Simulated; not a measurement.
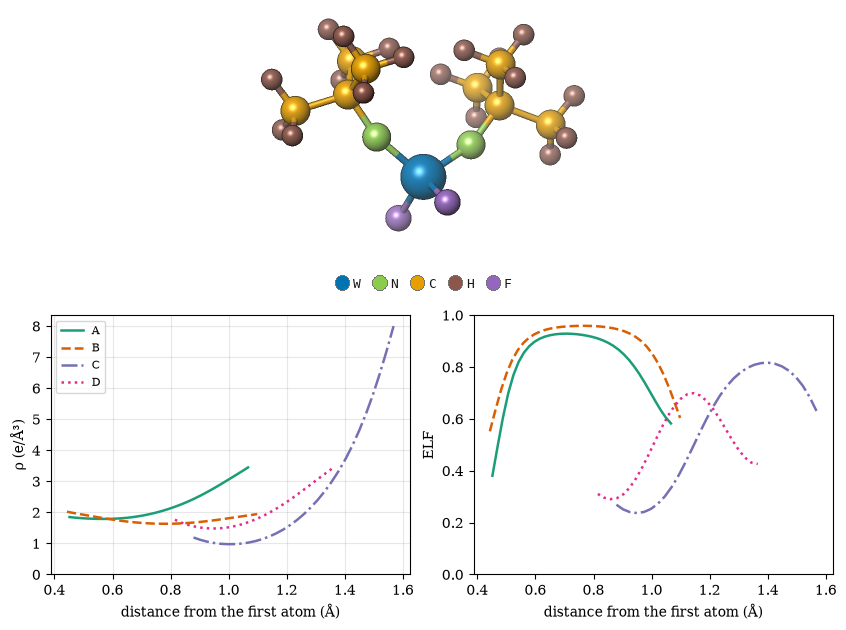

*C₈H₁₈F₂N₂W. Electron density and ELF along straight lines between neighbouring atoms. The curves leave out the atomic cores. The structure is drawn too.*

Geometry: PBE-D4/def2-SVP; core potentials replace the inner electrons of W.

The calculation used an electronic-structure code, RKS PBE0-D4/def2-TZVP.

```yaml
atoms:
  - { symbol: W, position_ang: [-1.7653, 0.0903, -1.2653] }
  - { symbol: N, position_ang: [-1.7594, 0.0547, 0.4962] }
  - { symbol: C, position_ang: [-1.3478, 0.0061, 1.8816] }
  - { symbol: C, position_ang: [-0.1123, 0.9023, 2.0959] }
  - { symbol: C, position_ang: [-1.0241, -1.4558, 2.2515] }
  - { symbol: C, position_ang: [-2.5254, 0.5246, 2.7347] }
  - { symbol: H, position_ang: [-0.3248, 1.9425, 1.7783] }
  - { symbol: H, position_ang: [0.1793, 0.9149, 3.1657] }
  - { symbol: H, position_ang: [0.7497, 0.5293, 1.5089] }
  - { symbol: H, position_ang: [-0.7342, -1.5331, 3.3190] }
  - { symbol: H, position_ang: [-1.9060, -2.1042, 2.0802] }
  - { symbol: H, position_ang: [-0.1885, -1.8399, 1.6331] }
  - { symbol: H, position_ang: [-2.7729, 1.5698, 2.4623] }
  - { symbol: H, position_ang: [-3.4262, -0.0984, 2.5686] }
  - { symbol: H, position_ang: [-2.2679, 0.4931, 3.8129] }
  - { symbol: N, position_ang: [-0.1096, 0.0560, -1.8712] }
  - { symbol: C, position_ang: [1.3366, -0.0010, -1.8995] }
  - { symbol: C, position_ang: [1.8274, -1.1338, -0.9761] }
  - { symbol: C, position_ang: [1.9018, 1.3586, -1.4408] }
  - { symbol: C, position_ang: [1.7611, -0.2868, -3.3559] }
  - { symbol: H, position_ang: [1.3903, -2.1044, -1.2850] }
  - { symbol: H, position_ang: [2.9325, -1.2193, -1.0152] }
  - { symbol: H, position_ang: [1.5321, -0.9407, 0.0742] }
  - { symbol: H, position_ang: [3.0101, 1.3548, -1.4826] }
  - { symbol: H, position_ang: [1.5300, 2.1735, -2.0928] }
  - { symbol: H, position_ang: [1.5913, 1.5806, -0.4009] }
  - { symbol: H, position_ang: [1.3434, -1.2541, -3.6997] }
  - { symbol: H, position_ang: [1.3893, 0.5096, -4.0303] }
  - { symbol: H, position_ang: [2.8665, -0.3311, -3.4377] }
  - { symbol: F, position_ang: [-2.4952, 1.7696, -1.7731] }
  - { symbol: F, position_ang: [-2.5821, -1.5276, -1.8368] }
```

Which curve belongs to which contact (C–C, C–N, W–F and W–N)? The first atom named is at distance zero.

Answer. Curve A: C–N (1.45 Å): ρ is about 1.9 e/Å³ halfway; the ELF peaks at about 0.95 between the atoms (localised, covalent bonding). Curve B: C–C (1.54 Å): ρ is about 1.6 e/Å³ halfway; the ELF peaks at about 0.95 between the atoms (a shared electron pair). Curve C: W–F (1.90 Å): ρ at the midpoint is about 1 e/Å³; the ELF peaks at about 0.80 in the valence shell of F, 0.5 Å from its nucleus, and drops to about 0.25 between the two atoms. Curve D: W–N (1.76 Å): the density is about 1.5 e/Å³ at the midpoint; the ELF peaks at about 0.70 in the valence shell of N, 0.6 Å from its nucleus, and drops to about 0.30 between the two atoms.

Run time: the PBE0-D4/def2-TZVP single point behind this (31 atoms in its input) took 46 s of wall time on 4 threads of Arm Neoverse V1. Launch command: `dft run in.yaml --threads 4 --pin off --events-out ev --progress --plain --max-ram 6963MiB`. The host was shared with other jobs. The program was a development build.
